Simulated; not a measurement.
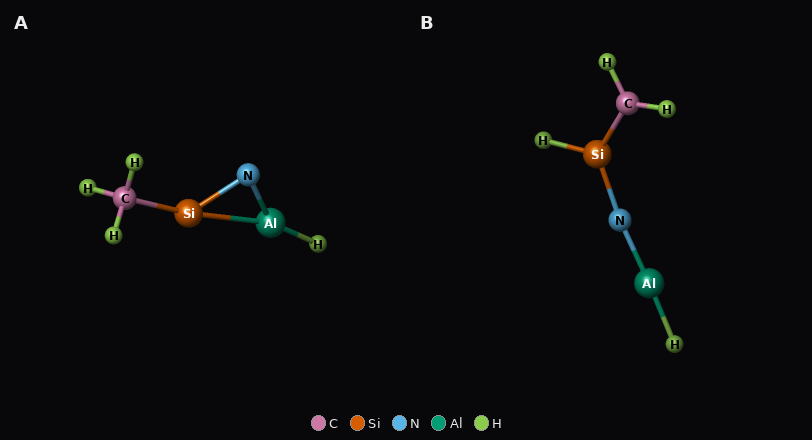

2 stationary structures of one formula. Geometries: PBE0-D4/def2-TZVP. Electronic energies: RHF-CCSD(T) (frozen core)/def2-TZVPP, without zero-point energy. No frequency run is at hand to confirm each as a minimum. Each is one conformer, not always the lowest.

### Rank them by energy, lowest first.

A is lowest (Cs); B lies 0.548 eV above it (Cs).

Run times: two timed runs behind this (CCSD(T)/def2-TZVPP; inputs of 8 atoms) took 22 s of wall time each, on 2 threads of Intel Xeon 6975P-C. The hosts were shared, and the program was a development build.
